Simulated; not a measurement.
# Work function of S/Zr(0001)

A slab of S/Zr(0001) between vacuum on both sides (PBE, 6 × 6 k-points in the plane). The curve is the electrostatic potential energy of an electron, averaged over planes parallel to the surface; zero is the Fermi level.

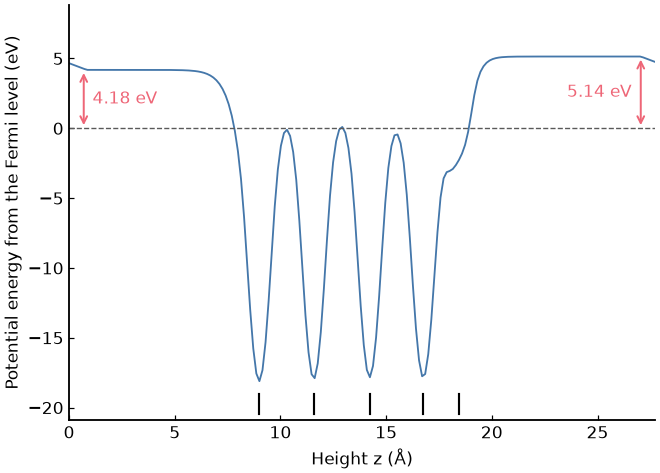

Away from the slab the potential is flat, and its height above the Fermi level is the work function: 5.14 eV on the upper face and 4.18 eV on the lower one. The difference of 0.96 eV is the step that the slab's dipole makes between its two sides. The kink at the cell's edge is the counter-step of the dipole correction. The ticks at the foot mark the five atomic layers, the adsorbate among them, 9.4 Å from the first to the last. There is one S atom to 18.1 Å² of surface. S sits on the upper face alone, in fcc hollows; whether it would rather sit elsewhere isn't told here. The lower face is bare. Near the atoms the curve depends on how their cores are smoothed; only its flat parts count here. With so few layers the work function can still change by about a tenth of an eV as the slab grows.

Values given without a source come from calculations.

Run time: 6.6 min on 4 threads of Arm Neoverse V1, shared host (relaxation of atoms and DOS, PBE, Zr8S, 18 atoms, k-mesh 6×6×1, cutoff 420 eV).
